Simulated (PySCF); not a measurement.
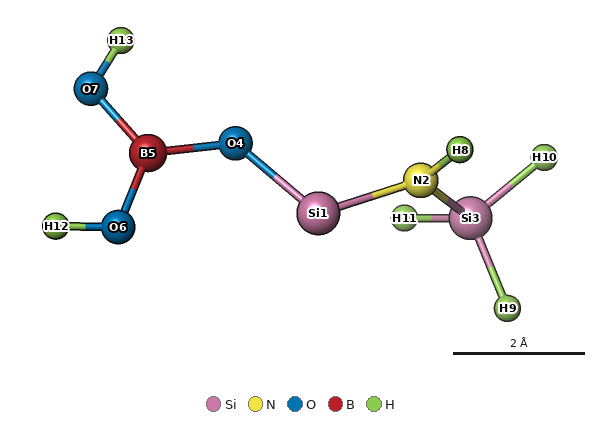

Figure 1. The structure as given in the input (ball-and-stick view, seen at a tilt; atoms are numbered from 1 in the order of the input).

**EPR calculation of BSi2NH6O3**

BSi2NH6O3, multiplicity 3, computed with UKS B3LYP, IGLO-III on B N O Si, pcH-1 on H, non-relativistic, mean-field spin-orbit, GIAO (PySCF 2.14.0).

The input
```
{"job": {"kind": "epr"}, "charge": 0, "multiplicity": 3}
Si    -0.424428     0.874073    -0.325257
N     -1.597653    -0.254979    -0.925237
Si    -1.296282    -1.397648    -2.221905
O      0.348395     0.432328     1.109055
B      1.357546     1.066713     1.777545
O      1.849181     2.243702     1.301330
O      1.869241     0.524356     2.920229
H     -2.570401    -0.086757    -0.675367
H     -1.304963    -0.769015    -3.579482
H     -2.381763    -2.426791    -2.185176
H      0.033831    -2.032411    -1.998788
H      2.555370     2.587240     1.856846
H      1.433254    -0.305474     3.137115
```

The first line tells a small driver script what to run in PySCF; the rest is the geometry in Å.

Run on 1 CPU thread, shared host.

Launched with:
```bash
OMP_NUM_THREADS=1 python <driver script> task.json out
```

Log
```
UKS, coarse grid
  cycle   1  E = -887.94211300  |g| = 8.91e-01
  cycle   2  E = -887.38689626  |g| = 1.49e+00
  cycle   3  E = -888.20488924  |g| = 1.69e-01
  cycle   4  E = -888.21289453  |g| = 9.82e-02
  cycle   5  E = -888.21609244  |g| = 1.55e-02
  cycle   6  E = -888.21618935  |g| = 8.07e-03
  cycle   7  E = -888.21621709  |g| = 2.30e-03
  cycle   8  E = -888.21622053  |g| = 1.10e-03
  cycle   9  E = -888.21622115  |g| = 2.85e-04
UKS, final grid
  cycle   1  E = -888.21622775  |g| = 2.74e-04
  cycle   2  E = -888.21622773  |g| = 4.40e-04
  cycle   3  E = -888.21622780  |g| = 5.61e-05
  cycle   4  E = -888.21622780  |g| = 3.51e-05
  cycle   5  E = -888.21622780  |g| = 1.88e-05
E = -888.21622780 Eh   <S^2> = 2.0025 (exact 2.0000)
g shifts (ppm)      1          2          3
  rmc          -171       -171       -171
  gc             46         18         38
  oz_so       -2336       -833        -47
  total       -2460       -986       -180
hyperfine (MHz)  atom isotope    a_iso     a_fc   dipolar eigenvalues
    0  29Si    -716.53    -717.93    -80.17      7.04     73.13
    1   14N      20.78      20.78     -4.66     -3.48      8.14
    2  29Si     -26.07     -26.08     -2.60      1.17      1.43
    3   17O     -27.26     -27.24    -14.58     -0.31     14.89
    4   11B      -2.49      -2.49     -1.29     -0.20      1.49
    5   17O      -1.07      -1.07     -0.66      0.01      0.65
    6   17O      -0.99      -1.00     -1.04      0.04      1.01
    7    1H      31.06      31.06     -7.36     -2.04      9.40
    8    1H      -0.20      -0.20     -1.59     -1.13      2.72
    9    1H      12.48      12.48     -1.22     -0.79      2.01
   10    1H       2.01       2.01     -2.20     -1.03      3.23
   11    1H      -0.15      -0.15     -1.23     -0.98      2.21
   12    1H      -0.42      -0.42     -1.51     -0.76      2.27
zero-field splitting (cm-1)  D = 0.1966  E = 0.0621  (spin-spin -0.1944, spin-orbit -0.3282)
```

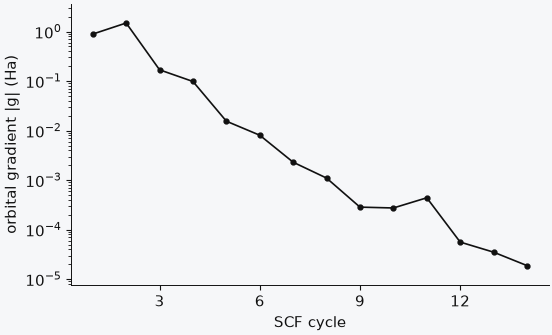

Figure 2. Convergence of the self-consistent field: orbital gradient |g| against the SCF cycle. All cycles printed in the log are drawn one after another.

Summary

- outcome: converged
- total energy: −888.216228 hartree
- ⟨S²⟩: 2.003
- isotropic g: 2.0011
- wall time: 2.8 min
- peak memory: 1.2 GiB

Hardware used: one thread of Arm Neoverse V1. The machine was shared with other jobs.
